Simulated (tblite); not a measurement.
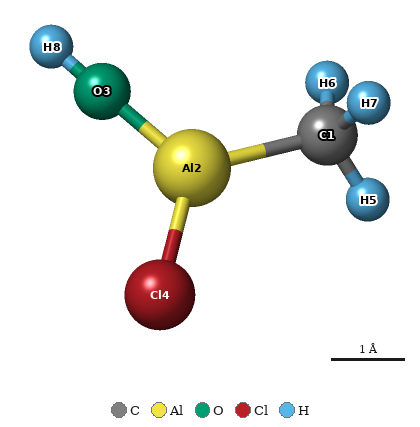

Fig. 1: The structure as given in the input (ball-and-stick view, seen at a tilt; atoms are numbered from 1 in the order of the input). Sticks mark near contacts.

Energy and gradient calculation of CH4AlClO

System: CH4AlClO, multiplicity 3.
Method: IPEA1-xTB, U-SCC (tblite 0.8.0).

The geometry is that of the parent species in another charge or spin state. The geometry comes from this level: GFN2-xTB.

**Input (run.py)**
```python
# IPEA1-xTB energy and gradient with ASE
import json
import numpy as np
from ase.io import read
from tblite.ase import TBLite
from ase.units import kcal, mol as mol_
from ase.units import Debye

system = read("start.xyz")
start = system.get_positions()

system.calc = TBLite(
    method="IPEA1-xTB",
    multiplicity=3,
    accuracy=0.1,
    spin_polarization=1.0,
    verbosity=0,
)
print(f"Energy: {system.get_potential_energy() / (kcal / mol_):.6f} kcal/mol")
print(f"Dipole: {np.linalg.norm(system.get_dipole_moment()) / Debye:.4f} D")
for a, q in zip(system, system.get_charges()):
    print(f"{a.symbol}{a.index + 1} {q:+.4f}")
print("Forces (eV/angstrom):")
for a, F in zip(system, system.get_forces()):
    print(f"{a.symbol:<2} {F[0]:11.6f} {F[1]:11.6f} {F[2]:11.6f}")
json.dump(dict(energy=system.get_potential_energy(), forces=system.get_forces().tolist(), dipole=system.get_dipole_moment().tolist(), charges=system.get_charges().tolist(),
               symbols=system.get_chemical_symbols(), start=start.tolist(), final=system.positions.tolist()), open("results.json", "w"))
```

**File start.xyz**
```
8

C      0.062940     1.254660    -0.170200
Al    -0.263920    -0.708670    -0.210470
O      0.402990    -1.679070     0.937770
Cl    -1.399130    -1.582210    -1.662060
H     -0.807440     1.818960    -0.504780
H      0.325120     1.587870     0.833040
H      0.887370     1.532730    -0.828380
H      0.792080    -2.224280     1.605070
```

Run as:
```bash
python run.py
```

**Log**
```
Energy: -9444.539714 kcal/mol
Dipole: 3.9585 D
C1 -0.0737
Al2 +0.2357
O3 -0.3625
Cl4 -0.0969
H5 +0.0446
H6 +0.0333
H7 +0.0401
H8 +0.1793
Forces (eV/angstrom):
C     0.476144    2.776958   -0.005272
Al    0.430190   -0.909824    0.909298
O    -0.527618   -0.018081   -0.773742
Cl   -0.800491   -0.303469   -1.123074
H    -0.605807   -0.348428   -0.101791
H    -0.039589   -0.393347    0.401825
H     0.370964   -0.511744   -0.353338
H     0.696209   -0.292065    1.046093
```

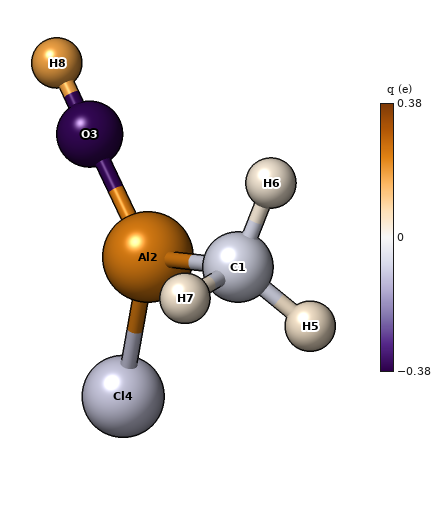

Fig. 2: Mulliken charges, as the colour of each atom (ball-and-stick view, seen at a tilt; atoms are numbered from 1 in the order of the input). By element: C −0.07, Al +0.24, O −0.36, Cl −0.10 and H +0.03 to +0.18 e.

**Results in brief**

```json
{"quantity": "outcome", "value": "converged"}
{"quantity": "total energy", "value": "−15.050832 hartree"}
{"quantity": "largest force", "value": "2.817 eV/Å"}
{"quantity": "dipole moment", "value": "3.96 D"}
{"quantity": "hardware", "value": "1 thread of Intel Xeon @ 2.70GHz, 189 GiB of memory available, shared host"}
{"quantity": "wall time", "value": "0.87 s"}
{"quantity": "peak memory", "value": "0.09 GiB"}
```
